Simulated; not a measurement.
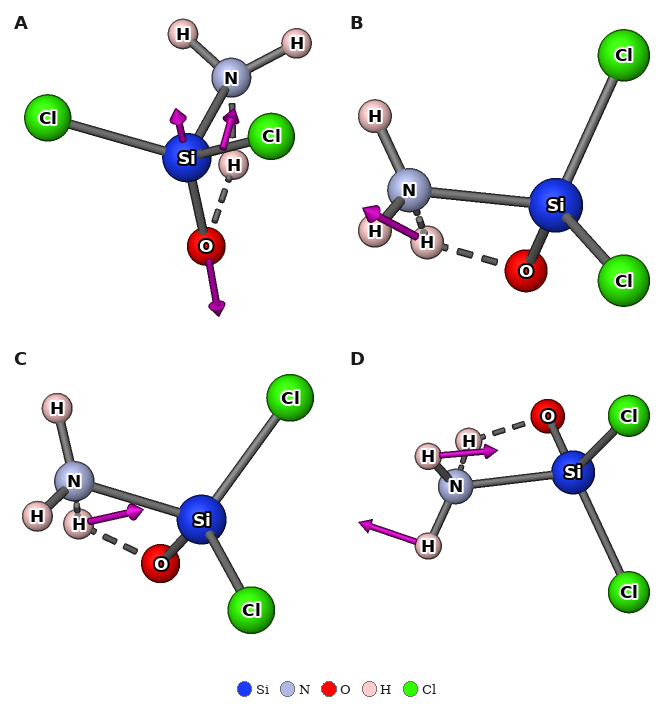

4 normal modes of one molecule or complex, as arrows. Broken sticks mark bonds that form or break. Harmonic vibrations computed with RKS PBE0-D4/def2-TZVP at a stationary point of the same level. It is a saddle point of order 1.

Match the panels to the wavenumbers 1404i cm⁻¹, 829 cm⁻¹, 1134 cm⁻¹, 2005 cm⁻¹.

Answer. A: 1134 cm⁻¹
B: 1404i cm⁻¹
C: 2005 cm⁻¹
D: 829 cm⁻¹

Timing: the PBE0-D4/def2-TZVP vibrational analysis behind this (8 atoms in its input) took 81 s (wall time) on 4 threads of virtual AMD Turin. The host was shared, and the program was a development build.
